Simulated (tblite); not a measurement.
**Run report: C₂H₁₀B₄Si, geometry relaxation**

C₂H₁₀B₄Si, computed with GFN2-xTB geometry optimisation, gas phase (tblite 0.8.0).

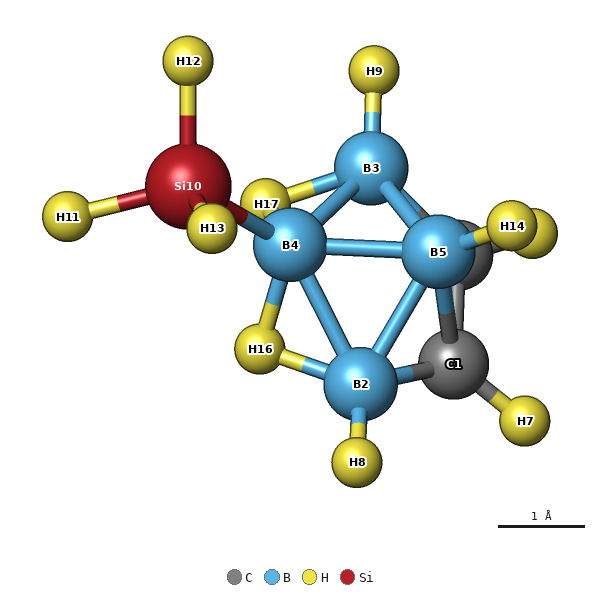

Fig. 1: The structure as given in the input (ball-and-stick view, seen at a tilt; atoms are numbered from 1 in the order of the input).

The input
```
{"job": {"xc": "GFN2-xTB", "basis": "xTB", "kind": "relax"}, "charge": 0, "multiplicity": 1}
C     -0.883700    -1.845500    -0.294000
B     -1.281600    -0.645200     0.544300
B      0.776600    -0.273300    -1.298200
B     -0.100900     0.660400     0.015300
B      0.493600    -0.935800     0.361900
C      0.144600    -1.649700    -1.241400
H     -1.197700    -2.857500    -0.084100
H     -1.955600    -0.692300     1.507900
H      1.760900    -0.007400    -1.870600
Si     0.368000     2.349200     0.889900
H     -0.546100     3.453700     0.519500
H      1.706400     2.849000     0.526400
H      0.340600     2.322600     2.367500
H      1.260700    -1.421600     1.091800
H      0.581000    -2.521000    -1.695500
H     -1.425200     0.483300    -0.048100
H     -0.048500     0.743200    -1.302600
```

The first line tells a small driver script what to run in tblite; the rest is the geometry in Å.

Machine: 1 CPU thread, shared host.

Launch command:
```bash
OMP_NUM_THREADS=1 python <driver script> task.json out
```

Output
```
step      E/eV     max force
  0    -434.55198    0.417
  1    -434.55778    0.155
  2    -434.55925    0.080
  3    -434.56014    0.065
  4    -434.56053    0.039
  5    -434.56070    0.027
  6    -434.56077    0.023
  7    -434.56084    0.020
  8    -434.56088    0.013
  9    -434.56091    0.010
 10    -434.56092    0.008
 11    -434.56093    0.009
 12    -434.56094    0.010
 13    -434.56095    0.008
 14    -434.56096    0.005
 15    -434.56096    0.004
 16    -434.56097    0.005
 17    -434.56097    0.007
 18    -434.56098    0.005
 19    -434.56098    0.004
 20    -434.56098    0.004
 21    -434.56098    0.005
 22    -434.56099    0.004
 23    -434.56099    0.004
 24    -434.56099    0.003
 25    -434.56099    0.006
 26    -434.56100    0.009
 27    -434.56100    0.008
 28    -434.56101    0.006
 29    -434.56101    0.006
 30    -434.56102    0.007
 31    -434.56103    0.009
 32    -434.56104    0.012
 33    -434.56106    0.011
 34    -434.56108    0.011
 35    -434.56109    0.014
 36    -434.56111    0.014
 37    -434.56114    0.019
 38    -434.56118    0.017
 39    -434.56121    0.015
 40    -434.56124    0.016
 41    -434.56129    0.023
 42    -434.56134    0.027
 43    -434.56138    0.020
 44    -434.56141    0.010
 45    -434.56143    0.010
 46    -434.56144    0.014
 47    -434.56146    0.016
 48    -434.56148    0.012
 49    -434.56150    0.008
 50    -434.56151    0.007
 51    -434.56152    0.007
 52    -434.56153    0.006
 53    -434.56154    0.007
 54    -434.56155    0.008
 55    -434.56156    0.010
 56    -434.56158    0.012
 57    -434.56160    0.012
 58    -434.56162    0.009
 59    -434.56163    0.010
 60    -434.56165    0.010
 61    -434.56167    0.011
 62    -434.56170    0.011
 63    -434.56172    0.014
 64    -434.56174    0.014
 65    -434.56177    0.015
 66    -434.56180    0.016
 67    -434.56183    0.010
 68    -434.56184    0.006
 69    -434.56185    0.005
 70    -434.56186    0.005
 71    -434.56186    0.005
 72    -434.56187    0.005
 73    -434.56187    0.005
 74    -434.56187    0.004
 75    -434.56188    0.003
 76    -434.56188    0.003
```

Trajectory as extended XYZ (Å, eV, eV/Å), 6 of the 12 frames kept, from step=0 to step=76
```
17
Properties=species:S:1:pos:R:3:forces:R:3 step=0 energy=-434.55198
C    -0.8837   -1.8455   -0.2940   -0.3060   0.2240   0.1730
B    -1.2816   -0.6452    0.5443    0.0550  -0.1440   0.1860
B     0.7766   -0.2733   -1.2982   -0.1570  -0.0610   0.0710
B    -0.1009    0.6604    0.0153    0.0480  -0.1570   0.0860
B     0.4936   -0.9358    0.3619   -0.0660   0.1360  -0.1870
C     0.1446   -1.6497   -1.2414    0.2210   0.3130  -0.0280
H    -1.1977   -2.8575   -0.0841   -0.0140  -0.1300   0.0380
H    -1.9556   -0.6923    1.5079    0.0330  -0.0160  -0.1020
H     1.7609   -0.0074   -1.8706    0.0310   0.0110  -0.0220
Si    0.3680    2.3492    0.8899    0.0180   0.0350   0.0690
H    -0.5461    3.4537    0.5195    0.0000   0.0110   0.0110
H     1.7064    2.8490    0.5264   -0.0020   0.0040   0.0160
H     0.3406    2.3226    2.3675   -0.0020  -0.0020  -0.1040
H     1.2607   -1.4216    1.0918    0.0270  -0.0280   0.0670
H     0.5810   -2.5210   -1.6955    0.1180  -0.2580  -0.1470
H    -1.4252    0.4833   -0.0481   -0.0220   0.0580  -0.1050
H    -0.0485    0.7432   -1.3026    0.0190   0.0020  -0.0210
17
Properties=species:S:1:pos:R:3:forces:R:3 step=13 energy=-434.56095
C    -0.8925   -1.8412   -0.2928    0.0040   0.0000  -0.0030
B    -1.2763   -0.6495    0.5557    0.0010  -0.0010  -0.0020
B     0.7688   -0.2685   -1.3008    0.0010  -0.0080  -0.0010
B    -0.0988    0.6534    0.0258   -0.0020   0.0020   0.0030
B     0.4958   -0.9336    0.3552    0.0010  -0.0010  -0.0030
C     0.1491   -1.6470   -1.2391    0.0070   0.0010   0.0020
H    -1.1982   -2.8598   -0.0812    0.0020   0.0010   0.0000
H    -1.9606   -0.6969    1.5055   -0.0040   0.0020   0.0010
H     1.7578   -0.0030   -1.8708   -0.0060  -0.0010   0.0000
Si    0.3703    2.3508    0.8888    0.0010   0.0020  -0.0020
H    -0.5447    3.4559    0.5210    0.0040  -0.0010  -0.0020
H     1.7090    2.8524    0.5309    0.0000   0.0020   0.0030
H     0.3398    2.3233    2.3605   -0.0010   0.0010   0.0010
H     1.2575   -1.4217    1.0947   -0.0010  -0.0010  -0.0010
H     0.5833   -2.5278   -1.6991   -0.0030   0.0040   0.0010
H    -1.4206    0.4828   -0.0596   -0.0020  -0.0010   0.0020
H    -0.0467    0.7423   -1.3046   -0.0020   0.0010   0.0010
17
Properties=species:S:1:pos:R:3:forces:R:3 step=27 energy=-434.56100
C    -0.8918   -1.8420   -0.2927    0.0010   0.0000   0.0000
B    -1.2769   -0.6508    0.5557    0.0010   0.0050   0.0000
B     0.7674   -0.2685   -1.3020   -0.0020   0.0060   0.0050
B    -0.0991    0.6533    0.0270   -0.0020   0.0010  -0.0020
B     0.4958   -0.9340    0.3549    0.0030   0.0020   0.0000
C     0.1495   -1.6471   -1.2390   -0.0010  -0.0010  -0.0020
H    -1.1958   -2.8608   -0.0804   -0.0020  -0.0010   0.0000
H    -1.9624   -0.6983    1.5046   -0.0010  -0.0010   0.0040
H     1.7548   -0.0017   -1.8736    0.0010   0.0000  -0.0010
Si    0.3713    2.3513    0.8889    0.0000  -0.0040  -0.0020
H    -0.5397    3.4576    0.5159   -0.0010   0.0010  -0.0010
H     1.7115    2.8523    0.5362    0.0030  -0.0030   0.0000
H     0.3362    2.3253    2.3607   -0.0030   0.0010   0.0010
H     1.2580   -1.4222    1.0938    0.0000   0.0000   0.0000
H     0.5842   -2.5273   -1.6991    0.0010  -0.0040  -0.0020
H    -1.4211    0.4834   -0.0572    0.0010  -0.0040   0.0010
H    -0.0490    0.7416   -1.3035    0.0000   0.0010  -0.0010
17
Properties=species:S:1:pos:R:3:forces:R:3 step=48 energy=-434.56148
C    -0.8843   -1.8479   -0.2872    0.0050  -0.0030   0.0020
B    -1.2687   -0.6647    0.5725    0.0040   0.0100  -0.0030
B     0.7471   -0.2556   -1.3099    0.0050   0.0000   0.0010
B    -0.1104    0.6527    0.0327    0.0010  -0.0030   0.0020
B     0.5033   -0.9302    0.3483   -0.0020   0.0000  -0.0040
C     0.1449   -1.6411   -1.2442    0.0020   0.0050  -0.0040
H    -1.1778   -2.8699   -0.0763   -0.0030  -0.0090   0.0040
H    -1.9427   -0.7228    1.5290   -0.0010  -0.0010   0.0040
H     1.7247    0.0253   -1.8914    0.0020  -0.0060  -0.0020
Si    0.3732    2.3506    0.8868   -0.0030  -0.0090  -0.0070
H    -0.4542    3.4870    0.4214   -0.0020   0.0020   0.0010
H     1.7586    2.7766    0.6228    0.0030   0.0060   0.0040
H     0.2283    2.3645    2.3520   -0.0040   0.0020   0.0040
H     1.2802   -1.4132    1.0755   -0.0040   0.0000  -0.0040
H     0.5829   -2.5158   -1.7120   -0.0050   0.0010   0.0010
H    -1.4308    0.4742   -0.0308    0.0030   0.0000   0.0010
H    -0.0812    0.7426   -1.2991   -0.0010   0.0060  -0.0020
17
Properties=species:S:1:pos:R:3:forces:R:3 step=62 energy=-434.56170
C    -0.8817   -1.8492   -0.2824   -0.0020  -0.0020   0.0030
B    -1.2623   -0.6658    0.5795    0.0030  -0.0070   0.0030
B     0.7410   -0.2551   -1.3159    0.0000   0.0070   0.0000
B    -0.1087    0.6525    0.0333   -0.0010   0.0010  -0.0040
B     0.5080   -0.9294    0.3427    0.0060  -0.0080  -0.0040
C     0.1379   -1.6398   -1.2489   -0.0010  -0.0020   0.0050
H    -1.1700   -2.8723   -0.0681   -0.0070   0.0030  -0.0010
H    -1.9271   -0.7274    1.5425    0.0000   0.0060  -0.0030
H     1.7154    0.0231   -1.9035    0.0060   0.0050  -0.0070
Si    0.3721    2.3512    0.8871    0.0000   0.0040   0.0080
H    -0.4247    3.4952    0.3872    0.0010  -0.0030  -0.0040
H     1.7715    2.7589    0.6707   -0.0070  -0.0010   0.0010
H     0.1748    2.3804    2.3463   -0.0010  -0.0030   0.0010
H     1.2900   -1.4138    1.0629    0.0030  -0.0010   0.0040
H     0.5726   -2.5133   -1.7218   -0.0020  -0.0030   0.0020
H    -1.4308    0.4707   -0.0237    0.0040   0.0030   0.0010
H    -0.0847    0.7462   -1.2977   -0.0040   0.0000  -0.0040
17
Properties=species:S:1:pos:R:3:forces:R:3 step=76 energy=-434.56188
C    -0.8801   -1.8495   -0.2773    0.0000   0.0000   0.0000
B    -1.2525   -0.6664    0.5881    0.0000   0.0020   0.0000
B     0.7349   -0.2543   -1.3237    0.0020  -0.0010  -0.0010
B    -0.1037    0.6519    0.0328   -0.0020   0.0000   0.0020
B     0.5162   -0.9308    0.3364    0.0000   0.0010  -0.0010
C     0.1321   -1.6394   -1.2514    0.0010   0.0000   0.0000
H    -1.1685   -2.8724   -0.0626   -0.0020  -0.0010   0.0010
H    -1.9105   -0.7246    1.5558    0.0000  -0.0010   0.0000
H     1.7039    0.0237   -1.9209    0.0000   0.0020   0.0000
Si    0.3698    2.3511    0.8901   -0.0010   0.0000  -0.0020
H    -0.3956    3.4988    0.3507    0.0010  -0.0010   0.0010
H     1.7801    2.7424    0.7232    0.0000   0.0000   0.0010
H     0.1170    2.3933    2.3406    0.0010  -0.0010  -0.0010
H     1.3037   -1.4155    1.0507    0.0000   0.0010  -0.0010
H     0.5621   -2.5129   -1.7285    0.0000  -0.0010   0.0010
H    -1.4252    0.4696   -0.0155   -0.0010   0.0000   0.0010
H    -0.0908    0.7469   -1.2985    0.0010   0.0000  -0.0010
```

Results in brief

```json
{"quantity": "outcome", "value": "converged"}
{"quantity": "total energy", "value": "−434.5619 eV"}
{"quantity": "peak memory", "value": "0.17 GiB"}
```

Time and hardware: the GFN2-xTB geometry optimisation behind this (17 atoms in its input) took 0.38 s of wall time on one thread of Arm Neoverse V2. The machine was shared with other jobs.
